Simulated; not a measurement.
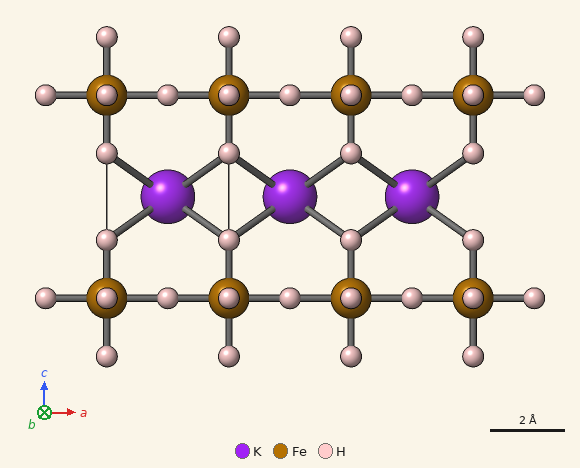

Starting structure of a crystal of KFeH$_{4}$ (a generated structure, set up in P4/mmm) (coarse preliminary run). A ball-and-stick model of the cell of the calculation, repeated 3 × 1 × 1 with one cell outlined, seen along the b axis.

The calculation used an electronic-structure code, DFT PBE, scalar-relativistic, plane waves, PAW.

Input file:
```yaml
crystal:
  lattice:
    - [3.3455144975, 0.0, 0.0]
    - [0.0, 3.3455144975, 0.0]
    - [0.0, 0.0, 5.5616698613]
  atoms:
    - { symbol: K, position: [0.5, 0.5, 0.5] }
    - { symbol: Fe, position: [0.0, 0.0, 0.0], spin: 1.77 }
    - { symbol: H, position: [0.0, 0.0, 0.7136001137] }
    - { symbol: H, position: [0.5, 0.0, 0.0] }
    - { symbol: H, position: [0.0, 0.5, 0.0] }
    - { symbol: H, position: [0.0, 0.0, 0.2863998863] }
basis:
  ecutwfc: 420
kpoints:
  mp_grid: { grid: [6, 6, 4] }
hamiltonian:
  xc: pbe
scf:
  occupations: { method: gaussian, width: 0.1 }
  lower_state_search: "off"
output:
  forces: true
  stress: true
  eigenvalues: true
  populations: true
magnetization:
  spin_polarized: true
relax:
  adjacent_minimum: "off"
  f_tol: 0.04
  max_steps: 70
  cell: { stress_tol: 0.4 }
```

Launched with:
```bash
dft run input.yaml --threads 1 --pin off --max-ram 2560MiB --backend cpu --events-out ev --progress --plain --runs-dir out
```

> Predict the outcome.

The largest moves relative to the cell, 0.010 Å, are those of H3 and H6. H3 goes along +c. K and Fe stay in place. The drawn cell changes as follows: a = b 3.346 → 3.318 Å (−0.8 %), c 5.562 → 5.588 Å (+0.5 %); the volume changes by −1.2 %. Among the contacts that change: K1–K1 3.346 → 3.318 Å, Fe2–H4 1.673 → 1.659 Å, K1–H3 2.647 → 2.637 Å. The space group stays P4/mmm (No. 123). The energy falls by 0.6 meV per atom in 2 accepted moves (4 points after the start). Largest force component: 0.03 eV/Å at the start, 0.0038 eV/Å at the end. Pressure: −0.73 GPa at the start and 0.01 GPa at the end. At 2 points the geometry stayed and the basis and grid were re-selected for the new cell (energy shift of 0.1 meV per atom at most each time). Cost: 24 s on 1 thread of Arm Neoverse V1, with other jobs on the host, peak memory 0.37 GiB.

Final geometry:

```
K Fe H
1.0
     3.31766    0.00000    0.00000
     0.00000    3.31766    0.00000
     0.00000    0.00000    5.58818
K Fe H
1 1 4
Direct
  0.50000 0.50000 0.50000
  0.00000 0.00000 0.00000
  0.00000 0.00000 0.71539
  0.50000 0.00000 0.00000
  0.00000 0.50000 0.00000
  0.00000 0.00000 0.28461
```
